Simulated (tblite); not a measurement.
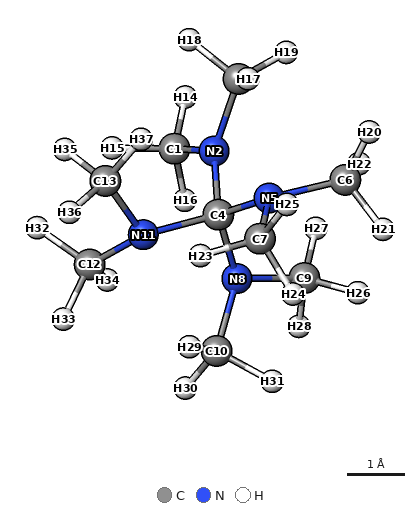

C9H24N4, before the relaxation. The picture is a ball-and-stick view, seen at a tilt.

All numbers below come from GFN2-xTB geometry optimisation, gas phase in tblite.

```xyz
37

C     1.4131    1.7281    0.9918
N     1.2471    0.5748    0.2276
C     2.4444   -0.1703   -0.0721
C     0.0165   -0.0341   -0.0285
N     0.2242   -1.1194   -0.9370
C     0.7687   -0.8229   -2.2093
C    -0.7098   -2.1701   -0.9339
N    -0.8869    0.9986   -0.4449
C    -0.5921    1.7543   -1.5784
C    -2.2850    0.6222   -0.2821
N    -0.5850   -0.4807    1.2086
C    -1.0563    0.4783    2.1293
C     0.1010   -1.4889    1.9396
H     2.4378    2.1830    0.9498
H     1.2565    1.5403    2.0717
H     0.6715    2.5484    0.7370
H     2.2780   -1.2195   -0.2947
H     3.0344   -0.1625    0.8827
H     3.1013    0.2696   -0.8182
H     1.5310   -1.5886   -2.5580
H    -0.0404   -0.8989   -2.9857
H     1.2639    0.1353   -2.3573
H    -1.1804   -2.3904    0.0529
H    -1.5916   -2.0218   -1.6300
H    -0.2082   -3.0791   -1.3735
H    -0.8127    1.3218   -2.5699
H     0.4056    2.2434   -1.6325
H    -1.2963    2.6532   -1.5444
H    -2.4499   -0.3617    0.1470
H    -2.8663    1.4199    0.2234
H    -2.7100    0.5774   -1.3250
H    -0.5250    0.4407    3.1310
H    -2.1283    0.2309    2.4476
H    -1.1017    1.5198    1.8452
H     0.6637   -0.9784    2.7534
H    -0.6498   -2.1157    2.4581
H     0.8055   -2.1006    1.3796
```

### Where does the relaxation end?

After 80 geometry steps the energy has fallen by 160.2 kJ/mol. The atom that moves furthest after the best rigid fit is H30 (0.69 Å). Largest moves by element: H 0.69 Å, C 0.31 Å, N 0.20 Å. Near-neighbour distances that change, for instance: N2–C4 1.397 → 1.465 Å, C1–N2 1.393 → 1.447 Å, C12–H33 1.145 → 1.094 Å, C1–H16 1.135 → 1.084 Å. Bond angles that change, for instance: N11–C12–H34 119.9° → 110.4°, N5–C6–H22 118.8° → 110.3°, C1–N2–C4 124.5° → 116.5°. Among other motions, groups turn about N8–C10 by about 25°, N11–C12 by about 25°. The run took 1.1 s on 2 threads of Intel(R) Xeon(R) Platinum 8488C, with other jobs on the host.

Final geometry:

```xyz
37

C     1.3902    1.8364    0.9135
N     1.3038    0.6677    0.0643
C     2.4946   -0.1441    0.2038
C     0.0001    0.0014   -0.0003
N     0.1679   -1.1500   -0.8913
C     0.6594   -0.8760   -2.2248
C    -0.8790   -2.1490   -0.9380
N    -0.9578    1.0190   -0.4398
C    -0.5835    1.9013   -1.5253
C    -2.3335    0.5956   -0.5885
N    -0.5123   -0.5291    1.2662
C    -1.0365    0.3951    2.2503
C     0.2859   -1.5505    1.9093
H     2.1974    2.4719    0.5391
H     1.6224    1.5840    1.9585
H     0.4596    2.3922    0.8820
H     2.3505   -1.1104   -0.2658
H     2.7811   -0.2977    1.2532
H     3.3195    0.3747   -0.2937
H     1.1599   -1.7750   -2.5952
H    -0.1465   -0.6290   -2.9310
H     1.3725   -0.0592   -2.2023
H    -1.3767   -2.2197    0.0224
H    -1.6290   -1.9409   -1.7133
H    -0.4177   -3.1130   -1.1720
H    -0.8936    1.5179   -2.5073
H     0.4893    2.0581   -1.5315
H    -1.0836    2.8621   -1.3702
H    -2.5809   -0.1463    0.1628
H    -2.9761    1.4698   -0.4522
H    -2.5428    0.1808   -1.5854
H    -0.2733    0.7275    2.9676
H    -1.8216   -0.1179    2.8142
H    -1.4633    1.2645    1.7630
H     1.0643   -1.1312    2.5633
H    -0.3757   -2.1599    2.5311
H     0.7534   -2.1847    1.1640
```

The end point in the same view:

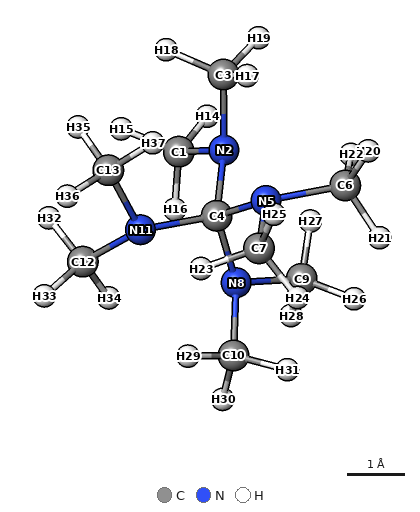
